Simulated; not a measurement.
# AlH3OF: geometry relaxation (part 1 of 2)

AlH3OF, multiplicity 2, computed with UKS B3LYP-D4/def2-SVP.

The input holds or restrains some coordinates. It belongs to a series of runs on one base structure; here: pulled along the bonds that form and break, towards end A.

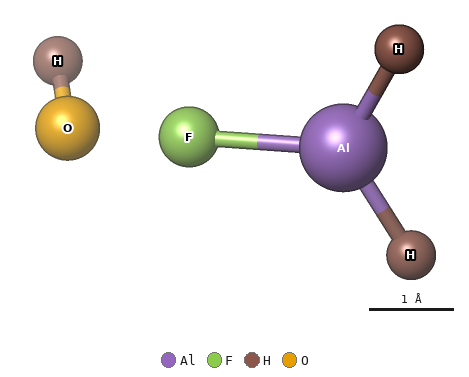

**Figure 1.** The structure as given in the input (ball-and-stick view, seen at a tilt). Sticks mark near contacts.

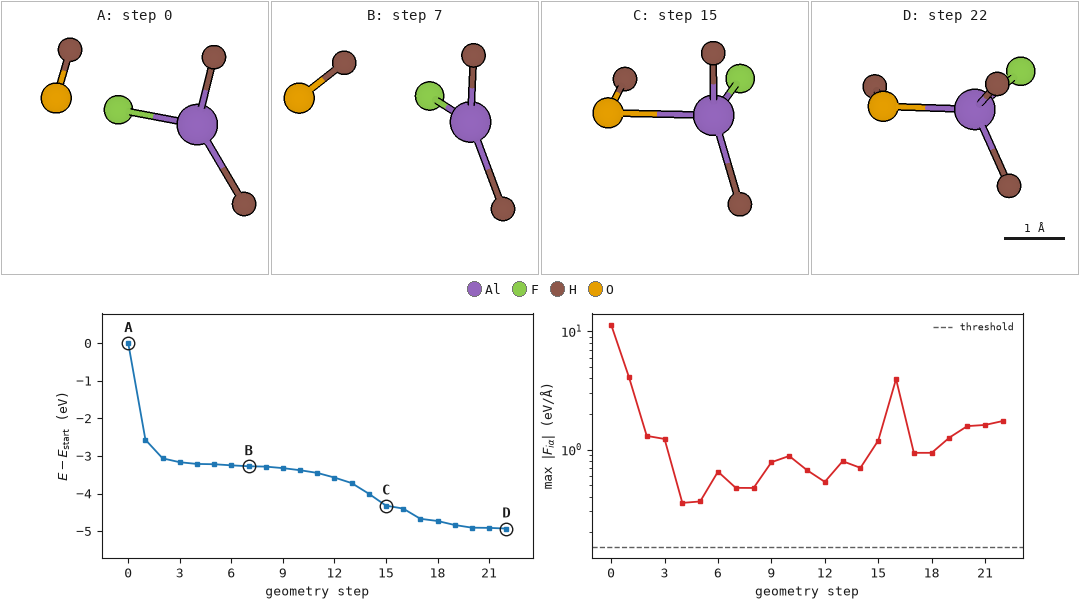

**Figure 2.** Frames of the restrained relaxation (ball-and-stick view, seen at a tilt) above the curves, on which the letters mark them (the first geometry is step 0 here and step 1 in the log).

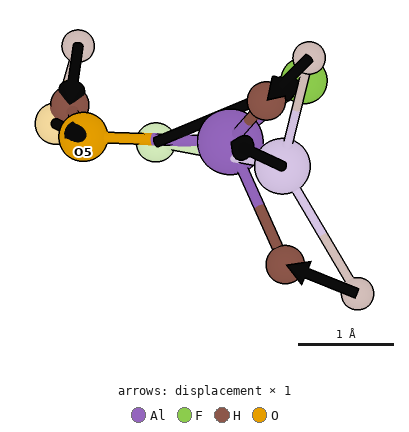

**Figure 3.** Start (faint) and end (solid) with the displacements as black arrows, at true length (ball-and-stick view, seen at a tilt). The two geometries are laid on each other by the best rigid fit. The largest move after the best rigid fit is that of F2, 1.84 Å. Largest moves by element: F 1.84 Å, O 1.11 Å, Al 1.01 Å, H 0.95 Å. Among the contacts that change: Al1–O5 3.470 → 1.667 Å, Al1–F2 1.940 → 1.663 Å, Al1–H3 1.560 → 1.680 Å, O5–H6 1.010 → 0.962 Å. New bonds form: Al1–O5 (3.47 → 1.67 Å). Among the angles that change: H3–Al1–H4 120.0° → 67.2°, F2–Al1–H3 120.0° → 124.4°, F2–Al1–H4 120.0° → 122.8°. After 22 geometry steps the energy has fallen by 4.931 eV. The largest force component goes from 11 to 1.7 eV/Å. (Atoms are counted from 1 in the order of the input.)

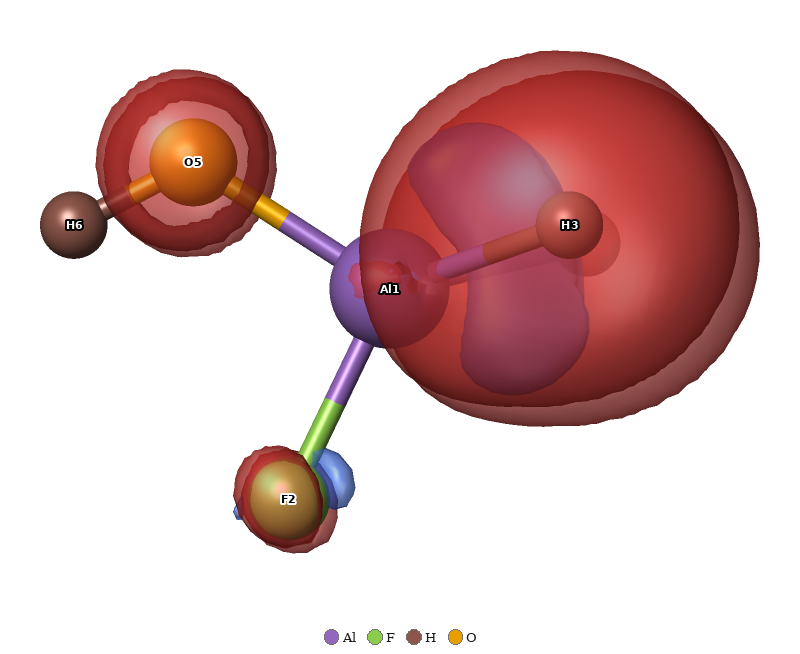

**Figure 4.** Isosurfaces of the spin density (α minus β) at +0.008 (red) and −0.008 e/Å³ (blue), seen face on. The unpaired spin (1 electron) lies mostly on H3 (about 0.4), H4 (about 0.4) and Al1 (about 0.2), in electrons by Hirshfeld's partition.

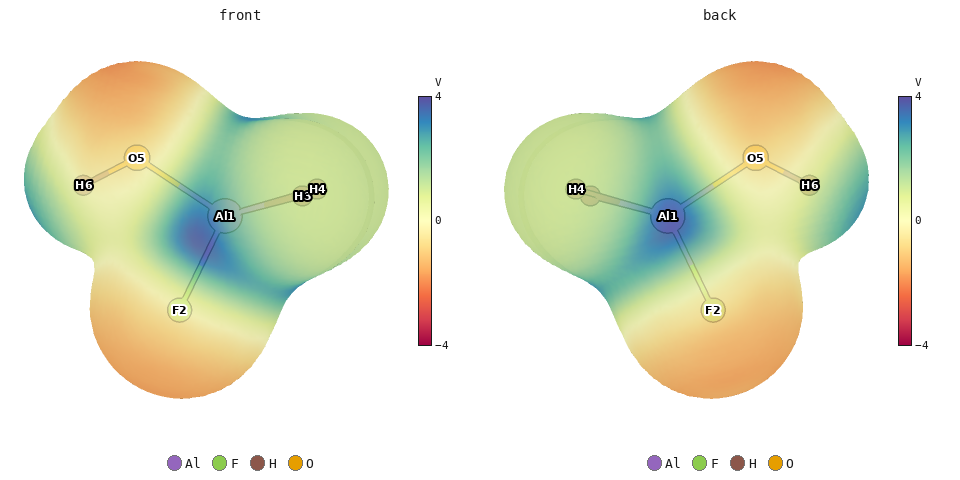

**Figure 5.** The molecular electrostatic potential painted on the density surface at 0.004 e/bohr³, seen face on and from behind; the colour scale runs from red (negative) to blue (positive). A positive charge is drawn to the negative regions and a negative charge to the positive ones.

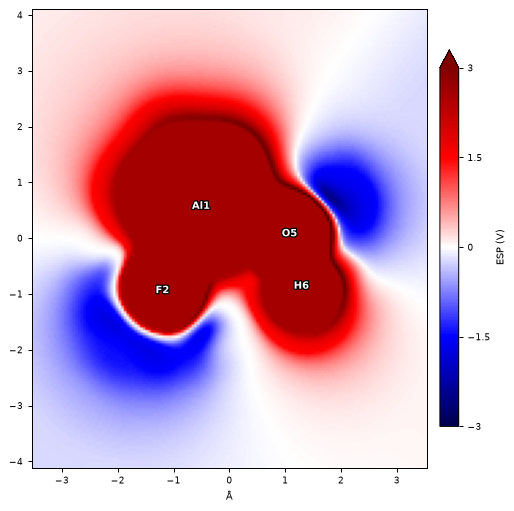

**Figure 6.** Molecular electrostatic potential on the plane of atoms Al1, O5 and H6. The section cuts through Al, F, O and H sites.

The input that produced these results follows, with the program's output.

## Input file
```yaml
crystal:
  periodic: [false, false, false]
  atoms:
    - { symbol: Al, position_ang: [0.0, 0.0, 0.0] }
    - { symbol: F, position_ang: [0.0, 0.0, 1.94] }
    - { symbol: H, position_ang: [1.351, 0.0, -0.78] }
    - { symbol: H, position_ang: [-1.351, 0.0, -0.78] }
    - { symbol: O, position_ang: [0.0, 0.0, 3.47] }
    - { symbol: H, position_ang: [-0.5144, -0.8011, 3.8071] }
magnetization:
  spin_polarized: true
  initial_magnetization: 1
basis:
  gaussian: { orbitals: def2-SVP }
hamiltonian:
  xc: b3lyp
  dispersion: d4
relax:
  f_tol: 0.15
  max_steps: 25
  restrain:
    - { distance: [1, 4], at: 2.43, k: 30.0 }
    - { distance: [0, 1], at: 1.69, k: 30.0 }
output:
  orbitals: {}
```

Command:
```bash
dft run input.yaml --threads 1 --pin off --max-ram 2048MiB --backend cpu --events-out ev --progress --plain --runs-dir out
```

## Log
```
The last accepted step is kept in [file] (removed where the run ends without a failure and the disk answers)
Engine: dft, aarch64-unknown-linux-gnu
Functional definition: B3LYP
  parameter a0 = 0.2
  parameter ax = 0.72
  parameter ac = 0.81
  exchange = (1 - a0 - ax)*slater_x + ax*b88_x + a0*exact_x
  correlation = (1 - ac)*vwn_rpa_c + ac*lyp_c
616 factors; integrals over basis functions are off by at most 3.9e-4 eV
mean field evaluation 1: about -11395.5192 eV, gradient 3.3e1 eV
mean field evaluation 2: about -11304.9742 eV, gradient 1.1e2 eV
mean field evaluation 4: about -11399.6560 eV, gradient 9.4e0 eV
mean field evaluation 8: about -11400.0709 eV, gradient 2.6e-1 eV
mean field evaluation 16: about -11400.0713 eV, gradient 2.5e-5 eV
mean field -11400.07132620 eV, -418.9448939919 hartree, gradient 2.5e-5 eV, S^2 0.754281; 0 other end points of the search recorded, 0 dependent functions left out
the calculation of the forces begins
reference -11400.07156533 eV, -418.9449027797 hartree; 17, 16 occupied and 44, 45 virtual orbitals, 616 factors
relax step   1: F+E_penalty+E_count = -11400.16123771 eV  Δ(F+E_penalty+E_count) = +0.000e0 eV  max|allowed force component| = 1.138e1 eV/Å  E_restraint = 13.08750000 eV  max|allowed force component, restraints' pulls added| = 4.588e1 eV/Å  Δτ_max = 0.0000 Å  (30 SCF iters, accepted)
  distance F 1 - O 4 = 1.5300 Å
  distance Al 0 - F 1 = 1.9400 Å
these checks for a lower state are left out or cut short: starts, cluster_reference, orbital_swaps, neighbouring_geometries, increment
617 factors; integrals over basis functions are off by at most 3.2e-4 eV
mean field -11402.64187663 eV, -419.0393599781 hartree, gradient 1.1e-5 eV, S^2 0.752201; 0 other end points of the search recorded, 0 dependent functions left out
[... from here on the field's lines of each further geometry are left out, up to the last ...]
relax step   2: F+E_penalty+E_count = -11402.72989450 eV  Δ(F+E_penalty+E_count) = -2.569e0 eV  max|allowed force component| = 4.106e0 eV/Å  E_restraint = 4.05389355 eV  max|allowed force component, restraints' pulls added| = 2.158e1 eV/Å  Δτ_max = 0.1949 Å  (38 SCF iters, accepted)
relax step   3: F+E_penalty+E_count = -11403.22428700 eV  Δ(F+E_penalty+E_count) = -4.944e-1 eV  max|allowed force component| = 1.306e0 eV/Å  E_restraint = 0.47469371 eV  max|allowed force component, restraints' pulls added| = 5.551e0 eV/Å  Δτ_max = 0.1913 Å  (43 SCF iters, accepted)
relax step   4: F+E_penalty+E_count = -11403.32758540 eV  Δ(F+E_penalty+E_count) = -1.033e-1 eV  max|allowed force component| = 1.230e0 eV/Å  E_restraint = 0.00141829 eV  max|allowed force component, restraints' pulls added| = 1.230e0 eV/Å  Δτ_max = 0.1767 Å  (55 SCF iters, accepted)
relax step   5: F+E_penalty+E_count = -11403.37337230 eV  Δ(F+E_penalty+E_count) = -4.579e-2 eV  max|allowed force component| = 3.546e-1 eV/Å  E_restraint = 0.00146762 eV  max|allowed force component, restraints' pulls added| = 2.520e-1 eV/Å  Δτ_max = 0.1054 Å  (60 SCF iters, accepted)
relax step   6: F+E_penalty+E_count = -11403.38093434 eV  Δ(F+E_penalty+E_count) = -7.562e-3 eV  max|allowed force component| = 3.646e-1 eV/Å  E_restraint = 0.00140546 eV  max|allowed force component, restraints' pulls added| = 1.721e-1 eV/Å  Δτ_max = 0.0542 Å  (89 SCF iters, accepted)
relax step   7: F+E_penalty+E_count = -11403.41044450 eV  Δ(F+E_penalty+E_count) = -2.951e-2 eV  max|allowed force component| = 6.512e-1 eV/Å  E_restraint = 0.01914423 eV  max|allowed force component, restraints' pulls added| = 8.629e-1 eV/Å  Δτ_max = 0.1950 Å  (92 SCF iters, accepted)
relax step   8: F+E_penalty+E_count = -11403.43465688 eV  Δ(F+E_penalty+E_count) = -2.421e-2 eV  max|allowed force component| = 4.750e-1 eV/Å  E_restraint = 0.00384277 eV  max|allowed force component, restraints' pulls added| = 1.715e-1 eV/Å  Δτ_max = 0.1999 Å  (55 SCF iters, accepted)
relax step   9: F+E_penalty+E_count = -11403.44442619 eV  Δ(F+E_penalty+E_count) = -9.769e-3 eV  max|allowed force component| = 4.740e-1 eV/Å  E_restraint = 0.00311448 eV  max|allowed force component, restraints' pulls added| = 7.816e-2 eV/Å  Δτ_max = 0.0826 Å  (92 SCF iters, accepted)
relax step  10: F+E_penalty+E_count = -11403.48432594 eV  Δ(F+E_penalty+E_count) = -3.990e-2 eV  max|allowed force component| = 7.820e-1 eV/Å  E_restraint = 0.02690720 eV  max|allowed force component, restraints' pulls added| = 8.189e-1 eV/Å  Δτ_max = 0.1949 Å  (96 SCF iters, accepted)
relax step  11: F+E_penalty+E_count = -11403.54037104 eV  Δ(F+E_penalty+E_count) = -5.605e-2 eV  max|allowed force component| = 8.834e-1 eV/Å  E_restraint = 0.02265386 eV  max|allowed force component, restraints' pulls added| = 1.129e0 eV/Å  Δτ_max = 0.1945 Å  (96 SCF iters, accepted)
relax step  12: F+E_penalty+E_count = -11403.61157636 eV  Δ(F+E_penalty+E_count) = -7.121e-2 eV  max|allowed force component| = 6.703e-1 eV/Å  E_restraint = 0.00847045 eV  max|allowed force component, restraints' pulls added| = 8.281e-1 eV/Å  Δτ_max = 0.1948 Å  (56 SCF iters, accepted)
relax step  13: F+E_penalty+E_count = -11403.73521579 eV  Δ(F+E_penalty+E_count) = -1.236e-1 eV  max|allowed force component| = 5.337e-1 eV/Å  E_restraint = 0.01324431 eV  max|allowed force component, restraints' pulls added| = 7.871e-1 eV/Å  Δτ_max = 0.1957 Å  (87 SCF iters, accepted)
relax step  14: F+E_penalty+E_count = -11403.88206996 eV  Δ(F+E_penalty+E_count) = -1.469e-1 eV  max|allowed force component| = 7.979e-1 eV/Å  E_restraint = 0.00238447 eV  max|allowed force component, restraints' pulls added| = 7.979e-1 eV/Å  Δτ_max = 0.1946 Å  (50 SCF iters, accepted)
relax step  15: F+E_penalty+E_count = -11404.16515665 eV  Δ(F+E_penalty+E_count) = -2.831e-1 eV  max|allowed force component| = 7.012e-1 eV/Å  E_restraint = 0.03773616 eV  max|allowed force component, restraints' pulls added| = 1.484e0 eV/Å  Δτ_max = 0.1955 Å  (42 SCF iters, accepted)
relax step  16: F+E_penalty+E_count = -11404.48235138 eV  Δ(F+E_penalty+E_count) = -3.172e-1 eV  max|allowed force component| = 1.193e0 eV/Å  E_restraint = 0.01346130 eV  max|allowed force component, restraints' pulls added| = 1.860e0 eV/Å  Δτ_max = 0.1950 Å  (43 SCF iters, accepted)
relax step  17: F+E_penalty+E_count = -11404.56042435 eV  Δ(F+E_penalty+E_count) = -7.807e-2 eV  max|allowed force component| = 3.944e0 eV/Å  E_restraint = 0.02084001 eV  max|allowed force component, restraints' pulls added| = 3.704e0 eV/Å  Δτ_max = 0.1959 Å  (39 SCF iters, accepted)
relax step  18: F+E_penalty+E_count = -11404.83224969 eV  Δ(F+E_penalty+E_count) = -2.718e-1 eV  max|allowed force component| = 9.389e-1 eV/Å  E_restraint = 0.01874504 eV  max|allowed force component, restraints' pulls added| = 7.532e-1 eV/Å  Δτ_max = 0.1055 Å  (37 SCF iters, accepted)
relax step  19: F+E_penalty+E_count = -11404.89052299 eV  Δ(F+E_penalty+E_count) = -5.827e-2 eV  max|allowed force component| = 9.391e-1 eV/Å  E_restraint = 0.02956729 eV  max|allowed force component, restraints' pulls added| = 5.757e-1 eV/Å  Δτ_max = 0.0643 Å  (38 SCF iters, accepted)
relax step  20: F+E_penalty+E_count = -11404.99712288 eV  Δ(F+E_penalty+E_count) = -1.066e-1 eV  max|allowed force component| = 1.265e0 eV/Å  E_restraint = 0.05497177 eV  max|allowed force component, restraints' pulls added| = 4.902e-1 eV/Å  Δτ_max = 0.1908 Å  (38 SCF iters, accepted)
relax step  21: F+E_penalty+E_count = -11405.06829857 eV  Δ(F+E_penalty+E_count) = -7.118e-2 eV  max|allowed force component| = 1.579e0 eV/Å  E_restraint = 0.07141395 eV  max|allowed force component, restraints' pulls added| = 3.692e-1 eV/Å  Δτ_max = 0.1952 Å  (33 SCF iters, accepted)
relax step  22: F+E_penalty+E_count = -11405.07375079 eV  Δ(F+E_penalty+E_count) = -5.452e-3 eV  max|allowed force component| = 1.615e0 eV/Å  E_restraint = 0.07340562 eV  max|allowed force component, restraints' pulls added| = 2.395e-1 eV/Å  Δτ_max = 0.1594 Å  (31 SCF iters, accepted)
the calculation of the forces begins
reference -11404.98193788 eV, -419.1253556428 hartree; 17, 16 occupied and 44, 45 virtual orbitals, 616 factors
```

The B3LYP-D4/def2-SVP relaxation behind this (6 atoms in its input) took 90 s of wall time on one thread of Arm Neoverse V1, with a peak memory of 0.15 GiB. The host was shared, so the time is rough. The program was a development build.
